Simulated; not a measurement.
# Zn7CoO8, 16 atoms: a single-point run on a GPU

Aim: the ground state of Zn7CoO8 in a cell of 16 atoms at the typed geometry, and what it costs in time.

Computed with a development build (DFT, PBE, PAW, task scf, unless a step's input says otherwise).

## 1. The starting structure

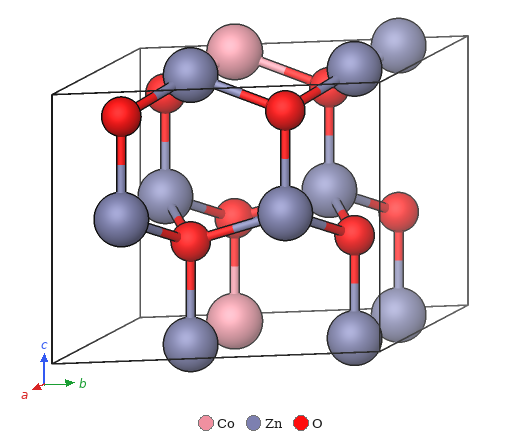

The starting structure, seen slightly off an axis (cobalt pink, zinc blue, oxygen red). Atoms on the faces are drawn again on the opposite ones.

Structure file:

```cif
data_structure
_symmetry_space_group_name_H-M 'P3m1'
_symmetry_Int_Tables_number 156
_cell_length_a 6.5000
_cell_length_b 6.5000
_cell_length_c 5.2100
_cell_angle_alpha 90.000
_cell_angle_beta 90.000
_cell_angle_gamma 120.000
_cell_volume 190.63
loop_
_atom_site_label
_atom_site_type_symbol
_atom_site_symmetry_multiplicity
_atom_site_Wyckoff_symbol
_atom_site_fract_x
_atom_site_fract_y
_atom_site_fract_z
_atom_site_occupancy
Co1 Co 1 a 0.00000 0.00000 0.00000 1
Zn1 Zn 3 d 0.16667 0.83333 0.50000 1
O1 O 1 a 0.00000 0.00000 0.38190 1
O2 O 3 d 0.16667 0.83333 0.88190 1
Zn2 Zn 3 d 0.00000 0.50000 0.00000 1
O3 O 3 d 0.00000 0.50000 0.38190 1
Zn3 Zn 1 c 0.66667 0.33333 0.50000 1
O4 O 1 c 0.66667 0.33333 0.88190 1
```

## 2. The run

Contents of input.yaml:

```yaml
crystal:
  lattice:
    - [6.5, 0.0, 0.0]
    - [-3.25, 5.62916512, 0.0]
    - [0.0, 0.0, 5.21]
  atoms:
    - { symbol: Co, position: [0.16666667, 0.33333333, 0.0], spin: 3.0 }
    - { symbol: Zn, position: [0.33333333, 0.16666667, 0.5] }
    - { symbol: O, position: [0.16666667, 0.33333333, 0.3819] }
    - { symbol: O, position: [0.33333333, 0.16666667, 0.8819] }
    - { symbol: Zn, position: [0.16666667, 0.83333333, 0.0] }
    - { symbol: Zn, position: [0.33333333, 0.66666667, 0.5] }
    - { symbol: O, position: [0.16666667, 0.83333333, 0.3819] }
    - { symbol: O, position: [0.33333333, 0.66666667, 0.8819] }
    - { symbol: Zn, position: [0.66666667, 0.33333333, 0.0] }
    - { symbol: Zn, position: [0.83333333, 0.16666667, 0.5] }
    - { symbol: O, position: [0.66666667, 0.33333333, 0.3819] }
    - { symbol: O, position: [0.83333333, 0.16666667, 0.8819] }
    - { symbol: Zn, position: [0.66666667, 0.83333333, 0.0] }
    - { symbol: Zn, position: [0.83333333, 0.66666667, 0.5] }
    - { symbol: O, position: [0.66666667, 0.83333333, 0.3819] }
    - { symbol: O, position: [0.83333333, 0.66666667, 0.8819] }
kpoints:
  mp_grid: { grid: [1, 1, 1], shift: [0, 0, 0] }
hamiltonian:
  xc: pbe
  pseudopotentials: { kind: paw }
magnetization:
  spin_polarized: true
scf:
  occupations: { method: fermi_dirac, width: "0.01 eV" }
  lower_state_search: full
output:
  dos: {}
```

Launch:

```
dft run input.yaml --threads 8 --max-ram=40GiB --events-out ev
```

The file ev holds the program's event stream: a line an event, wall_s in seconds from launch. This is an excerpt: events on set-up of hardware, phases and memory, routine notices, empty fields, the tables of k points, levels and occupations and some bookkeeping fields are left out, and numbers are rounded. The stream was stored slimmed: long arrays are kept only as their count, sum of squares and largest size, and of events that repeat many times not all were kept.

ev:

```text
{"event":"step_started","wall_s":0.021,"data":{"kind":"scf"}}
{"event":"scf_started","wall_s":0.277,"data":{"index":0,"role":"production"}}
{"event":"scf_iter","wall_s":0.686,"data":{"iter":1,"output_side_evaluated":false,"harris_foulkes_ev":-62053.102097,"e_count_term_ev":0.0,"delta":0.0693,"dr2_ev":19.249721,"dr2_mag_ev":0.485436,"dr2_mag_gated":true,"dr2_onsite_ev":1.014259,"dr2_onsite_gated":true,"dr2_pauli_tau_gated":false,"ethr_ev":0.009512,"mixer_reset":true,"mag_mub":4.805075,"minority_exchange_residual_ev":0.0,"beta_mag":0.3,"m_abs_mub":4.80508}}
{"event":"scf_iter","wall_s":0.800,"data":{"iter":2,"output_side_evaluated":false,"harris_foulkes_ev":-62048.54121,"e_count_term_ev":0.0,"abs_delta_harris_foulkes_plus_count_term_ev":4.560886,"delta":0.03626,"dr2_ev":5.976455,"dr2_mag_ev":0.220936,"dr2_mag_gated":true,"dr2_onsite_ev":1.981856,"dr2_onsite_gated":true,"dr2_pauli_tau_gated":false,"band_drift_ev":1.949694,"ethr_ev":0.00939,"mixer_reset":false,"mag_mub":4.637863,"minority_exchange_residual_ev":0.0,"beta_mag":0.461112,"m_abs_mub":4.638431}}
{"event":"scf_iter","wall_s":0.918,"data":{"iter":3,"output_side_evaluated":false,"harris_foulkes_ev":-62047.347972,"e_count_term_ev":0.0,"abs_delta_harris_foulkes_plus_count_term_ev":1.193239,"delta":0.01315,"dr2_ev":0.694045,"dr2_mag_ev":0.04496,"dr2_mag_gated":true,"dr2_onsite_ev":0.135959,"dr2_onsite_gated":true,"dr2_pauli_tau_gated":false,"band_drift_ev":1.469596,"ethr_ev":0.002915,"mixer_reset":false,"mag_mub":4.353069,"minority_exchange_residual_ev":0.0,"beta_mag":0.500436,"m_abs_mub":4.3602,"period2_ratio":1.923131}}
{"event":"scf_iter","wall_s":1.082,"data":{"iter":4,"output_side_evaluated":false,"harris_foulkes_ev":-62047.296037,"e_count_term_ev":0.0,"abs_delta_harris_foulkes_plus_count_term_ev":0.05193,"delta":0.007823,"dr2_ev":0.27247,"dr2_mag_ev":0.02162,"dr2_mag_gated":true,"dr2_onsite_ev":0.314896,"dr2_onsite_gated":true,"dr2_pauli_tau_gated":false,"band_drift_ev":0.404482,"ethr_ev":0.0003386,"mixer_reset":false,"mag_mub":4.186392,"minority_exchange_residual_ev":0.0,"beta_mag":0.750218,"m_abs_mub":4.197594,"period2_ratio":1.018595}}
{"event":"scf_iter","wall_s":1.277,"data":{"iter":5,"output_side_evaluated":false,"harris_foulkes_ev":-62047.332493,"e_count_term_ev":0.0,"delta":0.004648,"dr2_ev":0.07383,"dr2_mag_ev":0.005715,"dr2_mag_gated":true,"dr2_onsite_ev":0.108225,"dr2_onsite_gated":true,"dr2_pauli_tau_gated":false,"band_drift_ev":0.641134,"ethr_ev":0.0001329,"mixer_reset":true,"mag_mub":3.994118,"minority_exchange_residual_ev":0.0,"beta_mag":0.750218,"m_abs_mub":4.009705}}
{"event":"scf_iter","wall_s":1.449,"data":{"iter":6,"output_side_evaluated":false,"harris_foulkes_ev":-62047.347848,"e_count_term_ev":0.0,"abs_delta_harris_foulkes_plus_count_term_ev":0.01535,"delta":0.002774,"dr2_ev":0.02641,"dr2_mag_ev":0.001731,"dr2_mag_gated":true,"dr2_onsite_ev":0.06048,"dr2_onsite_gated":true,"dr2_pauli_tau_gated":false,"band_drift_ev":0.336135,"ethr_ev":3.602e-05,"mixer_reset":false,"mag_mub":3.932434,"minority_exchange_residual_ev":0.0,"beta_mag":0.875109,"m_abs_mub":3.947259}}
{"event":"scf_iter","wall_s":1.610,"data":{"iter":7,"output_side_evaluated":false,"harris_foulkes_ev":-62047.359269,"e_count_term_ev":0.0,"abs_delta_harris_foulkes_plus_count_term_ev":0.01142,"delta":0.003621,"dr2_ev":0.03974,"dr2_mag_ev":4.082e-05,"dr2_mag_gated":true,"dr2_onsite_ev":0.0288,"dr2_onsite_gated":true,"dr2_pauli_tau_gated":false,"band_drift_ev":0.404919,"ethr_ev":1.288e-05,"mixer_reset":false,"mag_mub":3.945389,"minority_exchange_residual_ev":0.0,"beta_mag":0.699461,"m_abs_mub":3.958807,"period2_ratio":0.08352}}
{"event":"scf_iter","wall_s":1.821,"data":{"iter":8,"output_side_evaluated":false,"harris_foulkes_ev":-62047.34429,"e_count_term_ev":0.0,"abs_delta_harris_foulkes_plus_count_term_ev":0.01498,"delta":0.0003916,"dr2_ev":0.001101,"dr2_mag_ev":4.496e-05,"dr2_mag_gated":true,"dr2_onsite_ev":0.000226,"dr2_onsite_gated":true,"dr2_pauli_tau_gated":false,"band_drift_ev":0.22966,"ethr_ev":5.386e-07,"mixer_reset":false,"mag_mub":3.92921,"minority_exchange_residual_ev":0.0,"beta_mag":0.84973,"m_abs_mub":3.942523,"period2_ratio":0.143779}}
{"event":"scf_iter","wall_s":1.960,"data":{"iter":9,"output_side_evaluated":false,"harris_foulkes_ev":-62047.345858,"e_count_term_ev":0.0,"abs_delta_harris_foulkes_plus_count_term_ev":0.001568,"delta":0.0003157,"dr2_ev":0.0003076,"dr2_mag_ev":4.6e-05,"dr2_mag_gated":true,"dr2_onsite_ev":2.569e-05,"dr2_onsite_gated":true,"dr2_pauli_tau_gated":false,"band_drift_ev":0.01398,"ethr_ev":5.37e-07,"mixer_reset":false,"mag_mub":3.938796,"minority_exchange_residual_ev":0.0,"beta_mag":0.924865,"m_abs_mub":3.951677,"period2_ratio":0.969367}}
{"event":"scf_iter","wall_s":2.084,"data":{"iter":10,"output_side_evaluated":false,"harris_foulkes_ev":-62047.346112,"e_count_term_ev":0.0,"abs_delta_harris_foulkes_plus_count_term_ev":0.0002546,"delta":0.0001885,"dr2_ev":0.0001514,"dr2_mag_ev":2.538e-05,"dr2_mag_gated":true,"dr2_onsite_ev":7.409e-05,"dr2_onsite_gated":true,"dr2_pauli_tau_gated":false,"band_drift_ev":0.04075,"ethr_ev":1.5e-07,"mixer_reset":false,"mag_mub":3.945699,"minority_exchange_residual_ev":0.0,"beta_mag":0.962433,"m_abs_mub":3.958568,"period2_ratio":0.744696}}
{"event":"scf_iter","wall_s":2.213,"data":{"iter":11,"output_side_evaluated":false,"harris_foulkes_ev":-62047.346136,"e_count_term_ev":0.0,"abs_delta_harris_foulkes_plus_count_term_ev":2.347e-05,"delta":0.0002166,"dr2_ev":0.0001435,"dr2_mag_ev":2.926e-06,"dr2_mag_gated":true,"dr2_onsite_ev":0.00014,"dr2_onsite_gated":true,"dr2_pauli_tau_gated":false,"band_drift_ev":0.02195,"ethr_ev":7.386e-08,"mixer_reset":false,"mag_mub":3.947128,"minority_exchange_residual_ev":0.0,"beta_mag":0.706995,"m_abs_mub":3.960099,"period2_ratio":0.567665}}
{"event":"scf_iter","wall_s":2.333,"data":{"iter":12,"output_side_evaluated":false,"harris_foulkes_ev":-62047.346073,"e_count_term_ev":0.0,"abs_delta_harris_foulkes_plus_count_term_ev":6.285e-05,"delta":8.676e-05,"dr2_ev":8.471e-06,"dr2_mag_ev":6.114e-06,"dr2_mag_gated":true,"dr2_onsite_ev":6.762e-06,"dr2_onsite_gated":true,"dr2_pauli_tau_gated":false,"band_drift_ev":0.02204,"ethr_ev":6.999e-08,"mixer_reset":false,"mag_mub":3.945783,"minority_exchange_residual_ev":0.0,"beta_mag":0.853497,"m_abs_mub":3.958784,"period2_ratio":0.318953}}
{"event":"scf_iter","wall_s":2.484,"data":{"iter":13,"output_side_evaluated":false,"harris_foulkes_ev":-62047.346089,"e_count_term_ev":0.0,"abs_delta_harris_foulkes_plus_count_term_ev":1.591e-05,"delta":4.276e-05,"dr2_ev":2.961e-06,"dr2_mag_ev":1.062e-06,"dr2_mag_gated":true,"dr2_onsite_ev":5.433e-07,"dr2_onsite_gated":true,"dr2_pauli_tau_gated":false,"band_drift_ev":0.01018,"ethr_ev":4.132e-09,"mixer_reset":false,"mag_mub":3.942879,"minority_exchange_residual_ev":0.0,"beta_mag":0.926749,"m_abs_mub":3.955852,"period2_ratio":0.842333}}
{"event":"scf_iter","wall_s":2.613,"data":{"iter":14,"output_side_evaluated":false,"harris_foulkes_ev":-62047.346095,"e_count_term_ev":0.0,"abs_delta_harris_foulkes_plus_count_term_ev":5.631e-06,"delta":1.834e-05,"dr2_ev":4.711e-07,"dr2_mag_ev":3.799e-07,"dr2_mag_gated":true,"dr2_onsite_ev":9.145e-07,"dr2_onsite_gated":true,"dr2_pauli_tau_gated":false,"band_drift_ev":0.007799,"ethr_ev":1.444e-09,"mixer_reset":false,"mag_mub":3.940707,"minority_exchange_residual_ev":0.0,"beta_mag":0.877393,"m_abs_mub":3.95366,"period2_ratio":1.279499}}
{"event":"scf_iter","wall_s":2.729,"data":{"iter":15,"output_side_evaluated":false,"harris_foulkes_ev":-62047.346095,"e_count_term_ev":0.0,"abs_delta_harris_foulkes_plus_count_term_ev":1.404e-08,"delta":9.015e-06,"dr2_ev":1.696e-07,"dr2_mag_ev":2.474e-08,"dr2_mag_gated":true,"dr2_onsite_ev":3.222e-07,"dr2_onsite_gated":true,"dr2_pauli_tau_gated":false,"band_drift_ev":0.002235,"ethr_ev":2.298e-10,"mixer_reset":false,"mag_mub":3.94012,"minority_exchange_residual_ev":0.0,"beta_mag":0.864613,"m_abs_mub":3.953058,"period2_ratio":1.145781}}
{"event":"scf_iter","wall_s":2.860,"data":{"iter":16,"output_side_evaluated":false,"harris_foulkes_ev":-62047.346095,"e_count_term_ev":0.0,"abs_delta_harris_foulkes_plus_count_term_ev":2.119e-08,"delta":5.571e-06,"dr2_ev":9.964e-08,"dr2_mag_ev":8.332e-10,"dr2_mag_gated":true,"dr2_onsite_ev":1.077e-07,"dr2_onsite_gated":true,"dr2_pauli_tau_gated":false,"band_drift_ev":0.0006292,"ethr_ev":8.273e-11,"mixer_reset":false,"mag_mub":3.940253,"minority_exchange_residual_ev":0.0,"beta_mag":0.65027,"m_abs_mub":3.95319,"period2_ratio":0.643308}}
{"event":"scf_iter","wall_s":2.975,"data":{"iter":17,"output_side_evaluated":false,"harris_foulkes_ev":-62047.346094,"e_count_term_ev":0.0,"abs_delta_harris_foulkes_plus_count_term_ev":3.498e-08,"delta":1.077e-06,"dr2_ev":5.899e-09,"dr2_mag_ev":1.159e-10,"dr2_mag_gated":true,"dr2_onsite_ev":5.942e-09,"dr2_onsite_gated":true,"dr2_pauli_tau_gated":false,"band_drift_ev":0.0003328,"ethr_ev":4.861e-11,"mixer_reset":false,"mag_mub":3.940257,"minority_exchange_residual_ev":0.0,"beta_mag":0.825135,"m_abs_mub":3.953196,"period2_ratio":0.425865}}
{"event":"scf_iter","wall_s":3.071,"data":{"iter":18,"output_side_evaluated":false,"harris_foulkes_ev":-62047.346094,"e_count_term_ev":0.0,"abs_delta_harris_foulkes_plus_count_term_ev":4.802e-10,"delta":8.027e-07,"dr2_ev":1.888e-09,"dr2_mag_ev":2.568e-10,"dr2_mag_gated":true,"dr2_onsite_ev":7.585e-10,"dr2_onsite_gated":true,"dr2_pauli_tau_gated":false,"band_drift_ev":7.002e-05,"ethr_ev":2.878e-12,"mixer_reset":false,"mag_mub":3.940288,"minority_exchange_residual_ev":0.0,"beta_mag":0.816343,"m_abs_mub":3.953227,"period2_ratio":1.271775}}
{"event":"scf_iter","wall_s":3.384,"data":{"iter":19,"free_energy_ev":-62047.346094,"output_side_evaluated":true,"harris_foulkes_ev":-62047.346094,"e_count_term_ev":0.0,"abs_delta_harris_foulkes_plus_count_term_ev":1.019e-09,"delta":4.255e-06,"dr2_ev":4.452e-08,"dr2_mag_ev":8.495e-09,"dr2_mag_gated":true,"dr2_onsite_ev":2.411e-09,"dr2_onsite_gated":true,"dr2_pauli_tau_gated":false,"band_drift_ev":9.983e-05,"ethr_ev":1e-12,"mixer_reset":false,"mag_mub":3.940488,"minority_exchange_residual_ev":0.0,"m_abs_mub":3.953425}}
{"event":"scf_done","wall_s":3.384,"data":{"n_iterations":19,"n_hpsi":14038,"n_hpsi_bands":1049,"free_energy_ev":-62047.346094,"lagrangian_ev":-62047.346094,"components":{"e_band":-4418.248745,"e_kinetic":6426.090731,"e_local":-53625.685287,"e_nonlocal":7867.297496,"e_hartree":20301.967794,"e_xc":-1888.639041,"e_vxc":-2445.399766,"e_exx":0.0,"e_hubbard":0.0,"e_vhub":0.0,"e_paw":-14404.137475,"e_vpaw":-3244.50017,"e_augmentation_tail":-6.084e-07,"e_vtau":0.0,"e_constraint_dc":0.0,"e_ewald":-26724.222491,"e_disp":0.0,"e_smearing":-0.01782,"e_veff_alias":-2.619e-10,"e_penalty":0.0},"n_electrons":205.0,"spin_occupation_sums":[104.470244,100.529756],"spin_contamination":0.007048,"fermi_energy_ev":9.88908,"magnetization_mub":3.940488,"absolute_magnetization_mub":3.953425,"site_moments_mub":[2.456126,0.01787,0.119972,0.179198,0.01857,0.01787,0.01601,0.179198,0.01857,0.01787,0.01601,0.179198,0.01857,0.006073,0.01601,0.01327],"missing_band_search":"by_band_table","greatest_one_centre_occupation":{"electrons":0.999026,"limit":2.0,"site":13,"element":"Zn","l":0},"post_processed":false,"stopped_at_budget":false,"ns_held":false,"mixing_algorithm":"MSR1","dielectric_reading":{"verdict":"not_negative","readings":[{"re":0.795303,"abs_im":0.0,"n_memories":7},{"re":0.874957,"abs_im":0.04928,"n_memories":7},{"re":0.863406,"abs_im":0.05547,"n_memories":7},{"re":0.627651,"abs_im":0.0,"n_memories":7}],"read_at":"this_close"}}}
{"event":"descent_point","wall_s":17.229,"data":{"stage":1,"n_products":58,"flipped_spin":true,"free_energy_change_ev":0.03588}}
{"event":"scf_started","wall_s":17.229,"data":{"index":1,"role":"production"}}
[... left out: 6 scf_iter, 1 scf_done ...]
{"event":"descent_point","wall_s":21.699,"data":{"stage":2,"n_products":58,"flipped_spin":true,"free_energy_change_ev":0.07526}}
{"event":"scf_started","wall_s":21.699,"data":{"index":2,"role":"production"}}
[... left out: 8 scf_iter ...]
{"event":"scf_done","wall_s":26.701,"data":{"n_iterations":8,"n_hpsi":21625,"n_hpsi_bands":995,"free_energy_ev":-62047.346094,"lagrangian_ev":-62047.346094,"components":{"e_band":-4418.248539,"e_kinetic":6426.093429,"e_local":-53625.696804,"e_nonlocal":7867.299874,"e_hartree":20301.975131,"e_xc":-1888.639026,"e_vxc":-2445.399731,"e_exx":0.0,"e_hubbard":0.0,"e_vhub":0.0,"e_paw":-14404.138387,"e_vpaw":-3244.498775,"e_augmentation_tail":-6.086e-07,"e_vtau":0.0,"e_constraint_dc":0.0,"e_ewald":-26724.222491,"e_disp":0.0,"e_smearing":-0.01782,"e_veff_alias":-7.276e-12,"e_penalty":0.0},"n_electrons":205.0,"spin_occupation_sums":[104.470175,100.529825],"spin_contamination":0.007048,"fermi_energy_ev":9.889072,"magnetization_mub":3.940351,"absolute_magnetization_mub":3.953292,"site_moments_mub":[2.456069,0.01787,0.119972,0.179198,0.01857,0.01787,0.01601,0.179198,0.01857,0.01787,0.01601,0.179198,0.01857,0.006072,0.01601,0.01326],"missing_band_search":"by_band_table","greatest_one_centre_occupation":{"electrons":0.999026,"limit":2.0,"site":13,"element":"Zn","l":0},"post_processed":false,"stopped_at_budget":false,"ns_held":false,"mixing_algorithm":"MSR1","dielectric_reading":{"verdict":"not_negative","lowest":0.64205,"residual":0.004367}}}
{"event":"finished","wall_s":26.739,"data":{"n_iterations":19,"converged":true,"free_energy_ev":-62047.346094,"memory":{"peak_rss_gib":1.628601}}}
{"event":"device_alloc_peak","wall_s":26.766,"data":{"alloc_peak_gib":[2.854649]}}
{"event":"step_finished","wall_s":26.766,"data":{"kind":"scf"}}
```

It took 27 s on 1 × NVIDIA GB300 with 8 threads of Arm Neoverse V2 (Grace), shared host; peak host memory 1.6 GiB. GPU memory at its peak: 2.9 GiB.

## 3. Read from the stream

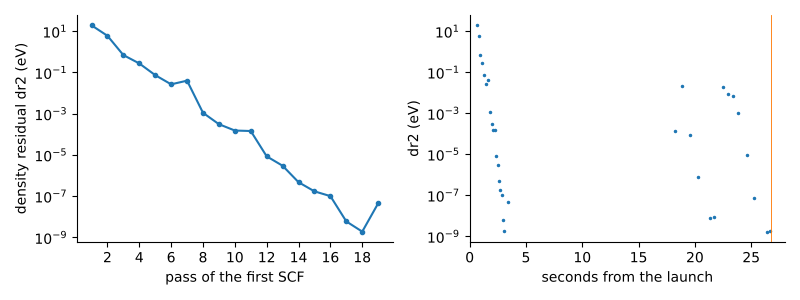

Density residual in the first SCF (left) and of all passes against time (right; orange lines mark finished steps).

The clock, by part of the run:

| stage | seconds | share (%) |
| --- | --- | --- |
| start-up | 0.28 | 1 |
| first SCF | 3.1 | 12 |
| all after it | 23 | 87 |

## 4. Outcome

```
                        quantity                                                                           value
  time per pass of the first SCF                                                                          0.16 s
                     free energy                                             -62047.3461 eV (-3877.9591 eV/atom)
            electrons solved for                                                                             205
               SCF passes in all                                                                              33
total and absolute magnetisation                                                                   3.94, 3.95 μB
                    site moments                                Co +2.46, Zn +0.01 to +0.02, O +0.01 to +0.18 μB
                       wall time  27 s (1 × NVIDIA GB300 with 8 threads of Arm Neoverse V2 (Grace), shared host)
```

In words: The largest share of the engine's clock (87 %) was the work after the first SCF. The state found has moments that add up almost wholly. Another start could end lower. With one magnetic atom in the cell no antiparallel order can form. The k sampling stands for a supercell only 5 Å thick at its thinnest, so the values belong to these settings.
